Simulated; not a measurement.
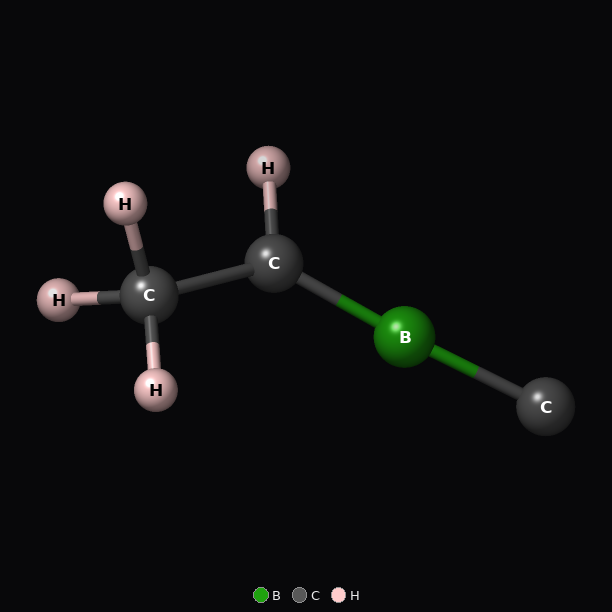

The species has charge +1 and is a spin singlet. The geometry was computed by an optimisation with PBE0-D4/def2-TZVP. No frequency run is at hand to confirm it as a minimum. Method: RKS PBE0-D4/def2-TZVPP.

What does the calculation give?

The species is C₃H₄B⁺.
- HOMO energy (Kohn–Sham orbital): −14.06 eV
- LUMO energy (Kohn–Sham orbital): −11.42 eV
- HOMO–LUMO gap: 2.64 eV
- dispersion correction: −8.4 kJ/mol

The PBE0-D4/def2-TZVPP run behind this (8 atoms in its input) took 2.7 s of wall time on 2 threads of Arm Neoverse V1. The host was shared, and the program was a development build.
